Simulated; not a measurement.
**C₃H₃KN (charge +1): density, localisation and related maps**

```xyz
8

K    -0.0490    0.7272   -4.4494
C    -0.2213   -0.7368    1.4374
C     0.2185    0.3207    0.7598
C     0.1281    0.3937   -0.6547
N     0.0654    0.4744   -1.8019
H    -0.6685   -1.5903    0.9426
H    -0.1401   -0.7670    2.5166
H     0.6671    1.1783    1.2496
```

Geometry: PBE0-D4/def2-TZVP.

All numbers below come from RKS PBE0-D4/def2-TZVPPD.

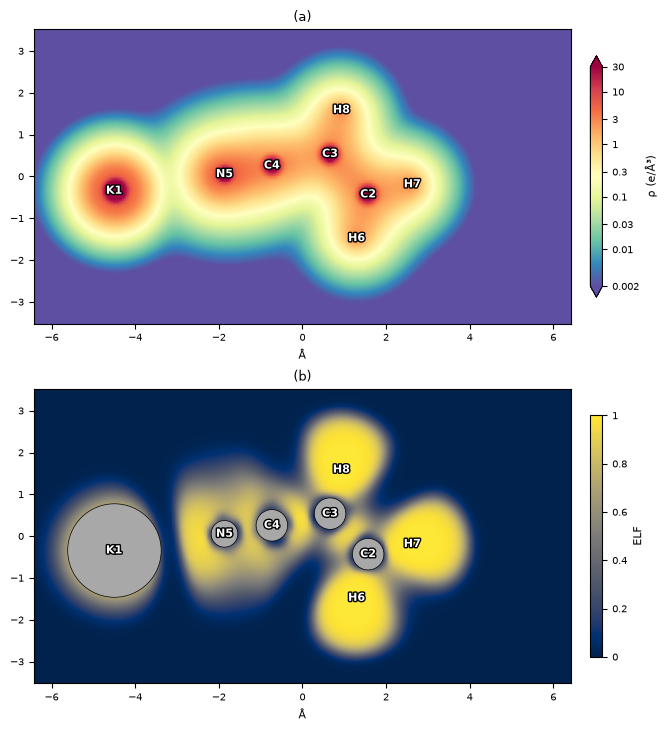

Figure 1. (a) total electron density; (b) ELF on the molecular plane. Grey discs cover the atomic cores in the ELF map.

Read the bonding off the picture.

The section cuts through K, C, N and H sites. C–N (1.15 Å): ρ at the midpoint is about 3.7 e/Å³; the ELF peaks at about 0.85 between the atoms (a multiple bond). C–C (1.33 Å): ρ is about 2.4 e/Å³ halfway; the ELF peaks at about 0.95 between the atoms (a multiple bond). K–N (2.66 Å): ρ at the midpoint is about 0.14 e/Å³; the ELF is about 0.05 at the midpoint: a closed-shell, largely ionic contact. C–H (1.08 Å): ρ at the midpoint is about 2.1 e/Å³; the ELF climbs to about 1 towards the hydrogen, as it does in any bond to H; a covalent bond by its length. C–C (1.42 Å): ρ is about 2 e/Å³ halfway; the ELF peaks at about 0.95 between the atoms (localised, covalent bonding).

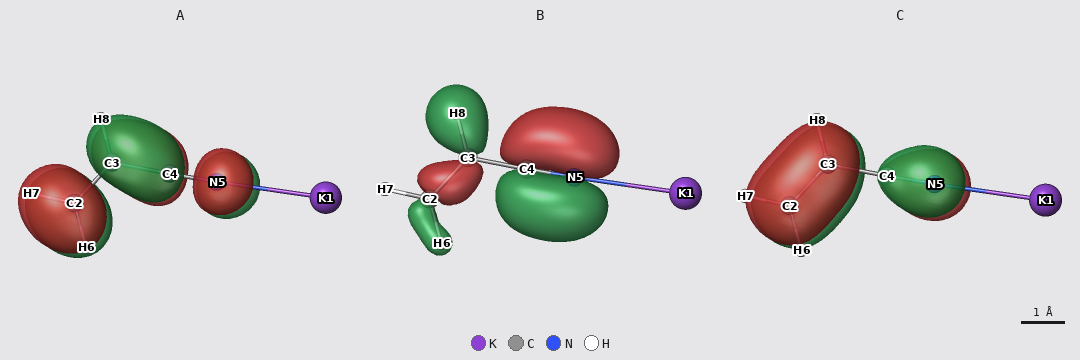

Figure 2. Three frontier orbitals at ±0.1 Å⁻³ᐟ² (green and red are the two phases), in no order.

Which picture is the HOMO−1, the HOMO and the LUMO?

B is the HOMO−1 (−13.79 eV). It lies mainly on N5 (about 50 %), C4 (about 30 %) and C3 (about 10 %); it is symmetric in the molecular plane (an in-plane orbital: σ, lone-pair or in-plane π type). C is the HOMO (−11.90 eV). It lies mainly on C2 (about 35 %), C3 (about 30 %), N5 (about 20 %) and C4 (about 10 %); it changes sign across the molecular plane (π type); π-bonding across C2–C3 and C4–N5. A is the LUMO (−5.13 eV). Its weight (Hirshfeld) is mainly on C2 (about 35 %), C3 (about 20 %), N5 (about 15 %) and C4 (about 15 %); it changes sign across the molecular plane (π type); π-bonding across C3–C4; π-antibonding (a node) across C2–C3 and C4–N5.

What is the HOMO–LUMO gap?

6.77 eV between the orbital energies.

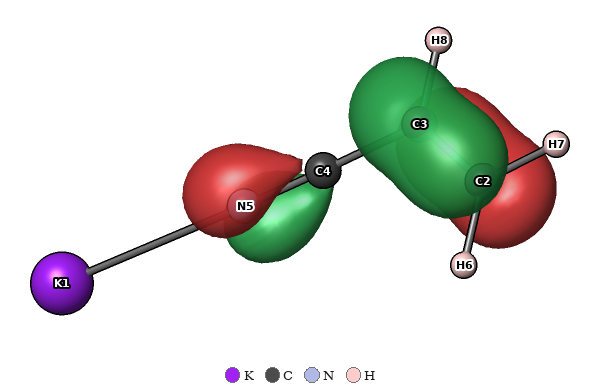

Figure 3. The HOMO at ±0.2 Å⁻³ᐟ² (green and red are the two phases), seen at an oblique angle.

Describe this orbital and give its energy.

Its weight (Hirshfeld) is mainly on C2 (about 35 %), C3 (about 30 %), N5 (about 20 %) and C4 (about 10 %); it changes sign across the molecular plane (π type); π-bonding across C2–C3 and C4–N5. Its energy is −11.90 eV.

Time and hardware: the PBE0-D4/def2-TZVPPD run behind this (8 atoms in its input) took 2.6 s of wall time on 4 threads of Arm Neoverse V1. The command was `dft run in.yaml --threads 4 --pin off --events-out ev --progress --plain --max-ram 9574MiB`. The host was shared, and the program was a development build.
